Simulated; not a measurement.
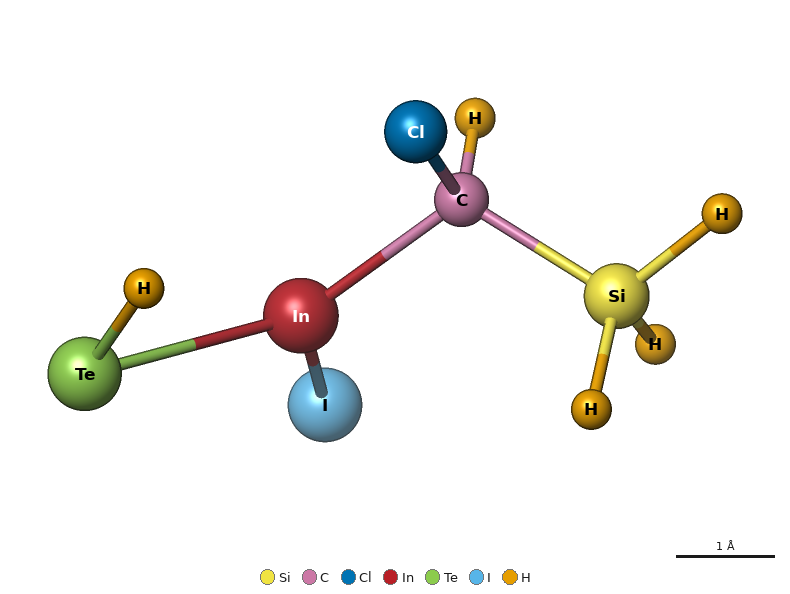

The structure as it stands in the input.

Input:

```yaml
crystal:
  periodic: [false, false, false]
  atoms:
    - {symbol: Si, position_ang: [0.771962, -0.706974, 1.543293]}
    - {symbol: C, position_ang: [0.268081, -0.793191, -0.263167]}
    - {symbol: Cl, position_ang: [1.698569, -0.518909, -1.302522]}
    - {symbol: In, position_ang: [-1.287354, 0.638216, -0.772746]}
    - {symbol: Te, position_ang: [-0.943635, 2.691861, -2.441594]}
    - {symbol: I, position_ang: [-3.674586, 0.299825, 0.366912]}
    - {symbol: H, position_ang: [1.860968, -1.674770, 1.831123]}
    - {symbol: H, position_ang: [-0.424272, -1.016865, 2.370407]}
    - {symbol: H, position_ang: [1.238205, 0.670656, 1.845730]}
    - {symbol: H, position_ang: [-0.129959, -1.780198, -0.509302]}
    - {symbol: H, position_ang: [0.622031, 2.190349, -2.668135]}
basis:
  gaussian: {orbitals: def2-SVP}
hamiltonian: {xc: {name: PBE}, dispersion: d3bjatm}
md: {timestep: 1 fs, n_steps: 50, ensemble: nvt_langevin, temperature: 500, initial_velocities: maxwell_boltzmann, friction: 0.01, seed: 923}
```

Command:

```sh
dft run in.yaml --threads 2 --pin off --events-out ev --progress --plain --max-ram 22528MiB --backend cpu
```

Result (its end):

```
mean field -42069.86015420 eV, -1546.0388446915 hartree, gradient 1.7e-5 eV, S^2 0.000000; 1 other end points of the search recorded, 0 dependent functions left out
the calculation of the forces begins
reference -42069.86019946 eV, -1546.0388463547 hartree; 56, 56 occupied and 97, 97 virtual orbitals, 1791 factors
md step    50: t =    50.00 fs  T =   415.9 K  F+E_penalty+E_count = -42070.25896874 eV  E_kin = 0.591310 eV  (31 SCF iters, 3 dispersion substeps)
Total energy: -42070.25901400 eV, -1546.0535025186 hartree
Atom 0 at     0.915189    -0.719127     1.469554 Å, force    -0.728324    -0.446982    -0.422777 eV/Å
Atom 1 at     0.179516    -0.947736    -0.335327 Å, force     0.530398     0.663482     1.236352 eV/Å
Atom 2 at     1.748362    -0.834011    -1.327786 Å, force    -1.012702    -0.351543     0.022384 eV/Å
Atom 3 at    -1.323081     0.691511    -0.792694 Å, force     0.712090    -0.767272     0.033551 eV/Å
Atom 4 at    -0.989414     2.716992    -2.506999 Å, force     0.423101     0.222601    -0.120203 eV/Å
Atom 5 at    -3.670081     0.285217     0.409082 Å, force    -0.375577    -0.037999     0.185225 eV/Å
Atom 6 at     1.807031    -1.871971     1.904164 Å, force    -0.087083     0.265260    -0.251245 eV/Å
Atom 7 at    -0.152803    -0.557168     2.517998 Å, force    -0.162802    -0.120126    -0.041741 eV/Å
Atom 8 at     1.591857     0.577003     1.396248 Å, force     0.570521     0.519192     0.085294 eV/Å
Atom 9 at    -0.391014    -1.906729    -0.367562 Å, force     0.447603     0.002073    -0.640116 eV/Å
Atom 10 at     0.674431     2.339816    -2.442716 Å, force    -0.317225     0.051312    -0.086723 eV/Å
Dipole moment:     0.137438     0.004182    -0.083852 e Å
```

The calculation finished and met its thresholds.

Time and hardware: the run behind this (11 atoms in its input) needed 3.9 min (wall time) on 2 threads of AMD EPYC 7R13. The host was shared, and the program was a development build.
